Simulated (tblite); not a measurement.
# Molecular dynamics, with input and output: C7H10 (part 1 of 2)

- system: C7H10
- method: GFN2-xTB Langevin dynamics, gas phase (tblite 0.8.0)

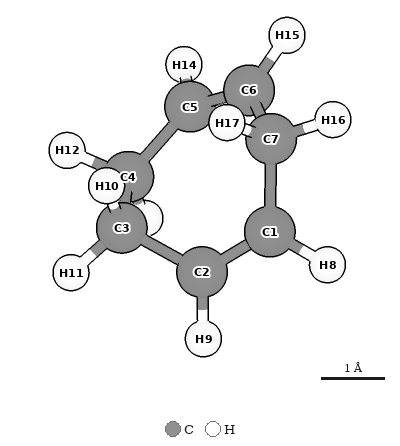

**Figure 1.** The starting structure (ball-and-stick view, seen at a tilt; atoms are numbered from 1 in the order of the input). Bond lengths as drawn: C–C 1.32 to 1.53 Å and C–H 1.08 to 1.10 Å.

Input file
```
{"job": {"dt": 1.5, "steps": 5000, "equilibration": 400, "friction": 0.005, "h_mass": 4.0, "temperature": 400, "xc": "GFN2-xTB", "basis": "xTB", "kind": "md"}, "charge": 0, "multiplicity": 1}
C      1.192192    -1.059090    -0.424817
C     -0.028710    -1.551288    -0.299586
C     -1.072238    -0.878335     0.536617
C     -1.538982     0.422411    -0.121432
C     -0.490699     1.486783    -0.250523
C      0.820015     1.401595    -0.083194
C      1.635018     0.189702     0.281507
H      1.922589    -1.550198    -1.052221
H     -0.318512    -2.446470    -0.831555
H     -0.666497    -0.645462     1.524568
H     -1.932237    -1.537188     0.670127
H     -2.371374     0.837865     0.456289
H     -1.927101     0.199222    -1.121932
H     -0.900678     2.451892    -0.527880
H      1.403142     2.304719    -0.215092
H      2.682973     0.389592     0.054175
H      1.563105     0.032371     1.365308
```

The first line tells a small driver script what to run in tblite; the rest is the geometry in Å.

Run on 1 CPU thread, shared host.

Launch command:
```bash
OMP_NUM_THREADS=1 python <driver script> task.json out
```

Log
```
t/fs     T/K   E - E0/eV
     0.0    393.4     0.0000
   337.5    352.8     0.7431
   675.0    264.9     0.9722
  1012.5    388.3     0.9357
  1350.0    369.0     0.4703
  1687.5    321.2     0.7526
  2025.0    267.4     0.6870
  2362.5    287.6     0.6781
  2700.0    428.1     0.5313
  3037.5    289.4     1.0870
  3375.0    388.8     1.1228
  3712.5    470.9     0.7789
  4050.0    267.7     1.2318
  4387.5    438.1     0.7233
  4725.0    388.1     0.7113
  5062.5    411.3     0.7130
  5400.0    379.6     0.8801
  5737.5    447.1     0.7137
  6075.0    290.3     0.7223
  6412.5    402.6     0.6814
  6750.0    438.8     0.8635
  7087.5    396.2     0.8990
  7425.0    538.7     0.7294
  7762.5    455.4     1.2043
  8100.0    402.4     0.6955
```

Trajectory as extended XYZ (Å, eV, eV/Å), 25 frames, from step=0 to step=5400
```
17
Properties=species:S:1:pos:R:3:forces:R:3 step=0 time_fs=0.0 energy=-545.17845 temperature=393.4
C     1.1922   -1.0591   -0.4248    0.0020  -0.0010   0.0020
C    -0.0287   -1.5513   -0.2996    0.0000   0.0000   0.0000
C    -1.0722   -0.8783    0.5366    0.0000   0.0010  -0.0030
C    -1.5390    0.4224   -0.1214   -0.0020   0.0010   0.0010
C    -0.4907    1.4868   -0.2505    0.0010  -0.0010   0.0000
C     0.8200    1.4016   -0.0832   -0.0020  -0.0030  -0.0010
C     1.6350    0.1897    0.2815    0.0000  -0.0020  -0.0010
H     1.9226   -1.5502   -1.0522   -0.0010   0.0020   0.0020
H    -0.3185   -2.4465   -0.8316    0.0000   0.0030   0.0020
H    -0.6665   -0.6455    1.5246    0.0030  -0.0010   0.0000
H    -1.9322   -1.5372    0.6701    0.0010   0.0030   0.0000
H    -2.3714    0.8379    0.4563   -0.0010  -0.0010  -0.0020
H    -1.9271    0.1992   -1.1219   -0.0020   0.0020   0.0000
H    -0.9007    2.4519   -0.5279   -0.0020   0.0000   0.0010
H     1.4031    2.3047   -0.2151   -0.0010  -0.0020   0.0000
H     2.6830    0.3896    0.0542    0.0020   0.0010   0.0000
H     1.5631    0.0324    1.3653    0.0010  -0.0010   0.0000
17
Properties=species:S:1:pos:R:3:forces:R:3 step=225 time_fs=337.5 energy=-544.43537 temperature=352.8
C     1.4128   -1.0482   -0.1673   -0.2630  -0.1620   0.0650
C     0.1092   -1.3010   -0.2436    0.0140  -0.7270   0.7260
C    -1.0443   -0.3630   -0.1792    1.3520   2.8580  -0.4440
C    -1.1092    0.5790   -1.4547    0.4950  -1.3560   0.6350
C     0.0304    1.4973   -1.5267    0.9180   1.7890  -1.1740
C     1.2678    1.3913   -1.0600   -0.2010   0.0140   0.4500
C     1.9641    0.3156   -0.2443    0.3770   1.9250   0.6840
H     2.2019   -1.8198   -0.0668   -0.8970   0.2860  -0.1640
H    -0.2761   -2.3052   -0.1593    0.4710  -0.4770  -0.1700
H    -0.9845    0.2559    0.7609    0.1970  -0.2050  -0.8750
H    -1.9610   -0.8394   -0.1256   -1.6350  -1.3100   0.0280
H    -1.9374    1.2620   -1.4627   -1.0140  -0.3780   0.1090
H    -1.1211   -0.1062   -2.3452   -0.1720   0.6730   0.5990
H    -0.2007    2.4581   -2.1403    0.4530  -1.5520   0.9400
H     1.9551    2.2021   -1.2993   -0.1590  -0.0430   0.1790
H     2.9124    0.3378   -0.7159    1.3040  -0.7640  -0.8500
H     2.3322    0.7522    0.7619   -1.2380  -0.5710  -0.7370
17
Properties=species:S:1:pos:R:3:forces:R:3 step=450 time_fs=675.0 energy=-544.20621 temperature=264.9
C     1.1810   -1.2552   -0.3144   -3.2670   0.7650   0.9090
C    -0.0757   -0.7160   -0.0615    1.7520  -3.2800   0.3140
C    -0.6722    0.5711   -0.4240   -1.1450   0.2900  -0.3110
C    -0.5212    0.7560   -1.9191    0.3390  -0.0210  -0.4920
C     0.8625    1.1495   -2.3128    2.9320  -0.3280  -1.0890
C     2.0556    0.6278   -1.8695   -4.3150  -0.1740  -0.1010
C     2.2967   -0.4533   -0.8201    0.7330   0.8070  -1.9390
H     1.4294   -2.3378   -0.1604   -0.6190   1.2380   0.1570
H    -0.8805   -1.3963    0.3128    1.0350   0.1580  -0.2030
H    -0.2492    1.4383    0.0005    0.7580   0.8780   0.9810
H    -1.7612    0.5790   -0.1502    0.8090  -0.0920  -0.2080
H    -1.1801    1.4762   -2.3234   -0.8570   1.3120  -0.0750
H    -0.8891   -0.1460   -2.3869    0.4790  -0.7160  -0.4010
H     1.0265    1.8959   -3.2026   -0.7730  -1.2400   1.6880
H     2.8926    0.8944   -2.4124    1.6150   0.6820  -0.5310
H     2.9724   -1.1391   -1.3636    0.2160   0.1750   0.5900
H     2.8323    0.1338   -0.0839    0.3090  -0.4530   0.7100
17
Properties=species:S:1:pos:R:3:forces:R:3 step=675 time_fs=1012.5 energy=-544.24275 temperature=388.3
C     1.3329   -0.7772   -0.3392    0.6140   0.4130   0.6710
C     0.0336   -0.9364   -0.1330    1.3330  -1.7480   0.2640
C    -1.0412   -0.1926   -0.8023   -1.0630   1.2810   0.2670
C    -0.6465    0.5620   -2.1182    2.5900  -0.6060   0.4780
C     0.2181    1.7761   -1.7795   -0.4050   0.0030   0.7850
C     1.4226    1.6115   -1.2141   -1.9970   1.6940  -1.3100
C     2.0520    0.3224   -1.0480    1.5660  -1.5090  -1.7460
H     2.0488   -1.4937    0.0322   -0.0870  -0.1650   0.4710
H    -0.1983   -1.8064    0.5513   -0.2850   0.9700  -1.0120
H    -1.2953    0.5680   -0.0330   -0.5470  -0.0280  -0.5090
H    -1.8992   -0.8767   -0.9111    0.1680   0.4200  -0.2830
H    -1.3941    0.9679   -2.7698   -0.8460  -0.6520   0.0060
H     0.0724   -0.1364   -2.6730   -1.2360   0.6420   0.3060
H    -0.3209    2.7441   -1.8879    0.8440  -0.6680   0.1460
H     2.0447    2.4596   -0.9351   -0.3670   0.0310  -0.1090
H     2.3477   -0.2442   -2.0251   -0.5420   1.1790   0.6120
H     3.0306    0.6687   -0.7115    0.2600  -1.2580   0.9620
17
Properties=species:S:1:pos:R:3:forces:R:3 step=900 time_fs=1350.0 energy=-544.70815 temperature=369.0
C     1.6190   -1.1162    0.0442   -1.0140  -0.1090  -0.1180
C     0.2834   -1.1611    0.1197    0.8390  -0.0700   0.1180
C    -0.6862   -0.2794   -0.5768   -0.6680   1.8770  -1.3080
C    -0.1831    0.3632   -1.9757    0.0740   0.0010   1.7410
C     0.7933    1.4813   -1.5855   -1.6860  -1.8110  -0.7670
C     1.8654    1.2347   -0.8960    2.5360  -0.7720  -0.1380
C     2.4433   -0.1697   -0.7668   -0.2390  -0.1700  -0.1530
H     2.1915   -1.9250    0.4609    0.0440  -0.1020   0.4030
H    -0.1500   -1.9636    0.7199   -0.0160   0.2650  -0.1730
H    -1.0364    0.6567    0.0020    0.5800  -1.4780  -0.3240
H    -1.5911   -0.8595   -0.8031    0.1330   0.0750   0.1290
H    -1.0489    0.8104   -2.4800    0.2000  -0.2860   0.1070
H     0.2575   -0.4173   -2.6107   -0.0250   0.3000   0.2530
H     0.4417    2.4405   -1.7994   -0.2890   1.3210  -0.1200
H     2.5842    2.0202   -0.6808   -0.2770   0.0310   0.2980
H     2.4699   -0.6611   -1.7635    0.1410   0.4900   0.1300
H     3.4739   -0.2073   -0.3814   -0.3360   0.4380  -0.0800
17
Properties=species:S:1:pos:R:3:forces:R:3 step=1125 time_fs=1687.5 energy=-544.42588 temperature=321.2
C     1.6533   -1.6849   -0.5446    3.5960   0.4950  -1.0150
C     0.5108   -1.6203    0.0041   -3.2750   0.2750   0.3850
C    -0.4182   -0.4656   -0.0419    0.1680   1.6780  -0.1720
C    -0.3347    0.4450   -1.3246    0.4920   1.0060   1.0300
C     0.9257    1.2917   -1.2354   -1.1680  -0.2710  -0.5990
C     2.1058    0.7802   -1.0517    1.4820  -1.3130  -0.7920
C     2.5402   -0.6454   -1.1894   -0.8880  -0.8560   0.3240
H     2.1718   -2.5847   -0.3940    0.7770  -1.3320  -0.2380
H     0.0292   -2.5500    0.2826    0.1200   0.0320   0.5510
H    -0.2842    0.1551    0.9033   -0.5060  -0.6500  -1.1270
H    -1.3684   -0.9096   -0.1641   -1.4640  -0.1480   0.7210
H    -1.1343    1.2125   -1.3664   -0.1110  -0.8060   0.2850
H    -0.4565   -0.2063   -2.1930    0.4910   0.2060  -0.0140
H     0.8748    2.3697   -1.2921   -0.4840  -0.0090   0.2090
H     2.9746    1.3741   -0.9722    0.5890   1.0500   0.1700
H     2.6483   -1.0115   -2.2241   -0.2360   0.6090  -0.1120
H     3.5334   -0.7641   -0.7860    0.4150   0.0350   0.3940
17
Properties=species:S:1:pos:R:3:forces:R:3 step=1350 time_fs=2025.0 energy=-544.49142 temperature=267.4
C     2.1884   -1.0712   -1.7205    0.8600   1.0320  -1.9290
C     1.2141   -1.3080   -0.8639   -1.0890   0.9370  -1.3300
C    -0.2006   -0.6372   -0.9072   -0.2120  -1.5200   0.9290
C    -0.5663    0.4735   -1.9331    1.7350  -0.1540   0.2670
C     0.5354    1.5183   -1.9489    0.3030   1.4320   0.2010
C     1.8015    1.3197   -2.3715   -1.2730  -0.5290   0.2940
C     2.2411   -0.0451   -2.9030   -3.1340   0.0740   1.6910
H     3.1066   -1.6337   -1.6771    0.1290  -0.1570   0.2650
H     1.4455   -2.1296   -0.2032   -0.7460   0.2220   0.4810
H    -0.3876   -0.3078    0.1359    0.1090   0.2830  -0.4820
H    -0.9496   -1.4834   -1.0251    0.7440   0.6660  -0.1020
H    -1.5678    0.8830   -1.7524    0.4600  -0.0970   0.1880
H    -0.5296    0.0655   -2.9353   -0.3510  -0.4780  -0.2550
H     0.2233    2.5619   -1.6160    0.5440  -1.3800  -0.2990
H     2.5288    2.1127   -2.3092    0.0080   0.0040  -0.0800
H     1.4404   -0.3068   -3.6256    0.0810  -0.2750   0.3070
H     3.0870   -0.0069   -3.5084    1.8320  -0.0610  -0.1450
17
Properties=species:S:1:pos:R:3:forces:R:3 step=1575 time_fs=2362.5 energy=-544.50034 temperature=287.6
C     2.5331   -0.5872   -3.4076   -0.2030  -1.1030   1.1820
C     2.0224   -1.1202   -2.3061   -0.5130   1.4410   1.3370
C     1.1572   -0.4670   -1.1592    1.6430  -2.7100  -0.3030
C     0.4259    0.6891   -1.6473   -1.7100   2.0730  -0.2330
C     1.2280    1.8914   -2.0723   -0.5730  -1.5520  -0.2200
C     2.1768    1.8380   -2.9736   -0.2280   1.3570  -0.1810
C     2.5438    0.7888   -3.8936    1.0010  -0.8560  -1.1490
H     3.0278   -1.2700   -4.0642    0.3220  -0.3900  -0.3580
H     2.2160   -2.1425   -2.1224    0.0130  -0.9080   0.1210
H     1.7505   -0.2847   -0.2153   -0.4640  -0.2700  -1.0510
H     0.3747   -1.2510   -0.9905    0.7400   0.3280   0.5110
H    -0.2787    1.0803   -0.8989    0.0800  -0.2740   0.2760
H    -0.2408    0.2881   -2.4223    0.2230   0.4920  -0.5020
H     0.9126    2.8045   -1.6603    0.0290   0.9290   0.6000
H     2.6318    2.7446   -3.2841    0.4230   1.0360   0.1290
H     1.8445    0.7678   -4.7364    0.0150   0.4360  -0.3120
H     3.5744    0.9763   -4.3039   -0.7990  -0.0280   0.1550
17
Properties=species:S:1:pos:R:3:forces:R:3 step=1800 time_fs=2700.0 energy=-544.64715 temperature=428.1
C     2.8297   -0.5896   -3.6900    0.0650   0.7340  -1.9430
C     2.2769   -1.2538   -2.6980   -1.0650  -0.1650   0.0470
C     1.2154   -0.7143   -1.7614    0.6780  -2.3530   0.7230
C     0.4428    0.4236   -2.2709   -1.5560   2.0620   0.2120
C     1.2393    1.7095   -2.2944   -0.2030  -1.3580  -1.1740
C     2.2071    1.8589   -3.1729    0.4510   0.4530   0.2540
C     2.6425    0.8665   -4.1927    0.7200  -0.8780   1.1000
H     3.4762   -1.1214   -4.4232   -0.2800   0.2070   0.8370
H     2.4943   -2.3096   -2.5867    0.1660   0.0950   0.1170
H     1.7507   -0.4936   -0.8223   -0.2980   0.2870  -0.0930
H     0.4172   -1.4765   -1.4610    1.3240   0.1860  -0.5750
H    -0.3283    0.5538   -1.4649   -0.0680   0.1550  -1.0940
H    -0.0265    0.2543   -3.2979    0.5070  -0.0050   1.3790
H     0.9525    2.5055   -1.6791   -0.3010   0.7570   0.8580
H     2.7286    2.7976   -3.1886    0.2720   0.3070  -0.0670
H     1.9223    0.9842   -4.9873   -0.2350  -0.5940  -0.5380
H     3.6278    1.1482   -4.5822   -0.1790   0.1090  -0.0420
17
Properties=species:S:1:pos:R:3:forces:R:3 step=2025 time_fs=3037.5 energy=-544.09149 temperature=289.4
C     3.1098   -1.0081   -4.4725   -1.6990  -1.2040  -0.2540
C     2.0778   -1.7509   -3.9707    0.9990   4.6780   0.6520
C     0.9665   -1.2811   -3.0082   -0.7240  -0.3050  -2.5710
C     0.5559    0.2227   -2.9645    3.1880  -0.9470  -1.1260
C     1.7063    1.2082   -2.7395   -0.5500  -0.1570   1.4140
C     2.8020    1.3001   -3.4727   -0.1480  -0.2060   0.3100
C     3.2503    0.5013   -4.6718    1.3510  -1.8400   3.8630
H     3.8878   -1.5679   -5.0071   -0.3140   0.1630   0.1810
H     2.0986   -2.7619   -3.9310    0.4610  -2.7740  -0.3420
H     1.2688   -1.5955   -2.0627    0.5790  -0.4330   1.7480
H     0.0653   -1.9639   -3.2733    0.9400   1.3120   0.3410
H    -0.1268    0.2662   -2.2019   -1.8560   0.6010   1.4190
H     0.2356    0.4480   -3.9396   -1.1720   0.3530  -1.0990
H     1.5728    1.8648   -1.8187    0.3040  -0.7940  -1.2920
H     3.6045    1.9400   -3.1723   -0.0640   0.7350   0.3690
H     2.7400    0.7967   -5.4975   -1.0140   0.8390  -2.5530
H     4.3348    0.6798   -4.6272   -0.2810  -0.0200  -1.0600
17
Properties=species:S:1:pos:R:3:forces:R:3 step=2250 time_fs=3375.0 energy=-544.05566 temperature=388.8
C     2.9312   -1.0236   -5.3559    2.5220  -4.3550  -1.0210
C     2.2983   -1.9633   -4.6895   -0.7960  -1.8080   1.3160
C     1.0850   -1.7995   -3.8076    0.3770  -1.3510  -0.8960
C     0.6295   -0.4064   -3.6766   -0.4040   2.7190  -0.6610
C     1.7455    0.5581   -3.2617    0.6200   0.6970  -0.9250
C     2.7500    0.9447   -4.0780   -1.8370   0.0470   0.3930
C     2.6733    0.3523   -5.4917    0.3800   3.2530   0.9590
H     3.8641   -1.4434   -5.8548   -0.8520   0.7860   0.4130
H     2.6480   -3.0313   -4.4436    0.1480   1.6370  -1.3320
H     1.4432   -2.2715   -2.9271    0.3540   0.3680   1.8320
H     0.3078   -2.5468   -4.0316   -0.3020   0.5560  -0.8290
H    -0.1894   -0.2682   -2.9996   -0.3750  -0.3130   0.9140
H     0.1500    0.0187   -4.6338    0.9120  -0.8060   0.7070
H     1.6724    1.1253   -2.3501   -0.2570  -0.4520   0.5000
H     3.4308    1.7744   -3.7776   -0.4390  -1.0600  -0.4850
H     1.6882    0.5679   -5.8853   -0.2320   0.1370  -0.2280
H     3.4269    0.8807   -6.0547    0.1800  -0.0540  -0.6560
17
Properties=species:S:1:pos:R:3:forces:R:3 step=2475 time_fs=3712.5 energy=-544.39955 temperature=470.9
C     3.0960   -1.1290   -5.5781   -1.1140  -0.2830   2.6080
C     2.3926   -1.8234   -4.6677    0.1060   1.0470   0.3010
C     1.5070   -1.3739   -3.4836    0.8350   1.9910  -2.0190
C     0.9950    0.1153   -3.6327    0.6590  -0.2740   1.4670
C     2.1573    1.0613   -3.4467    0.6660  -0.1130  -1.2410
C     3.1708    1.0978   -4.3463   -0.1850   0.8040   2.5780
C     3.4228    0.2948   -5.5811    0.1860   2.3570  -0.6800
H     3.6402   -1.5959   -6.3181    0.8800  -1.4580  -1.2730
H     2.5615   -2.8726   -4.5959   -0.3170  -0.7720  -0.5250
H     2.1089   -1.5766   -2.6268    0.1610   0.2800   0.9130
H     0.6284   -1.9436   -3.4636   -1.0680  -1.2240   0.0190
H     0.1780    0.3683   -2.9255    0.5820  -0.4420   0.1200
H     0.5204    0.2221   -4.5787    0.0320   0.0000  -1.0830
H     2.1867    1.7166   -2.5540   -0.0530  -0.6160  -0.7210
H     4.0330    1.7282   -3.9796   -0.8570  -0.4800  -0.8520
H     2.8797    0.7637   -6.4677    0.6110  -0.1560   0.7820
H     4.5345    0.4765   -5.7334   -1.1240  -0.6610  -0.3940
17
Properties=species:S:1:pos:R:3:forces:R:3 step=2700 time_fs=4050.0 energy=-543.94669 temperature=267.7
C     3.6739   -1.0525   -5.2930    2.1890   1.3940  -1.6550
C     3.0094   -1.1776   -4.1973   -2.8190  -1.4640   2.1270
C     1.7484   -0.3638   -3.8535    0.6300   0.3370  -1.4650
C     1.3414    0.9052   -4.6978    0.8700   0.4710   0.1240
C     2.4713    1.8997   -4.6183    3.3470  -3.6470  -3.3950
C     3.6517    1.5125   -5.2832   -1.2130   1.3260   1.8140
C     3.7370    0.2380   -6.1258   -2.6890   0.2590   1.0500
H     4.4962   -1.7209   -5.5439   -0.2820  -0.1180   0.1130
H     3.0760   -2.1631   -3.6050   -0.0350   1.5870  -0.6810
H     1.7412   -0.0864   -2.8104    0.1450   0.0890   0.2670
H     0.8821   -0.9379   -4.0729   -0.5890  -1.3950   0.3250
H     0.5073    1.2499   -4.0816   -0.3020   0.3480  -0.7310
H     1.0713    0.7934   -5.8163    0.1250  -0.4490   1.9130
H     2.3614    2.7247   -4.0298    0.0970   1.8670   1.1500
H     4.6070    2.1202   -5.1521   -1.4300  -0.7590  -0.3010
H     2.7763    0.2983   -6.7250    1.1120  -0.3520   0.0580
H     4.5824    0.1332   -6.7448    0.8440   0.5080  -0.7150
```

The tblite run behind this (17 atoms in its input) took 31 s of wall time on one thread of AMD EPYC 7B13, with a peak memory of 0.51 GiB. The machine was shared with other jobs, which can slow a run.
